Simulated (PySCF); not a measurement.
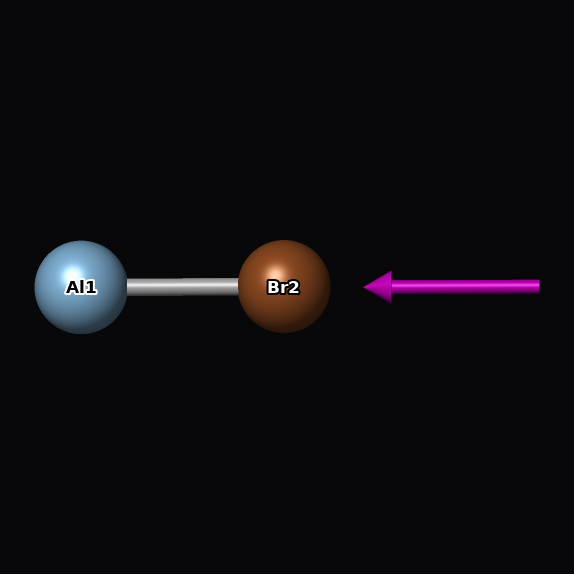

The arrow beside the molecule shows the direction of the dipole moment, from the negative to the positive end (its length means nothing). Computed geometry: PBE0-D3(BJ)/def2-TZVP optimisation. No frequency run is at hand to confirm it as a minimum. Properties computed with WP04/pcSseg-2 in chloroform (IEF-PCM) (PySCF 2.14.0).

> Estimate the dipole moment.

2.77 D; it points from the side of Br2 to the side of Al1 (the outermost atoms at the two ends).

Cost: the WP04/pcSseg-2 NMR shielding run behind this (2 atoms in its input) took 4.5 s of wall time on one thread of Arm Neoverse N1, with a peak memory of 0.52 GiB. The host was shared with other jobs.
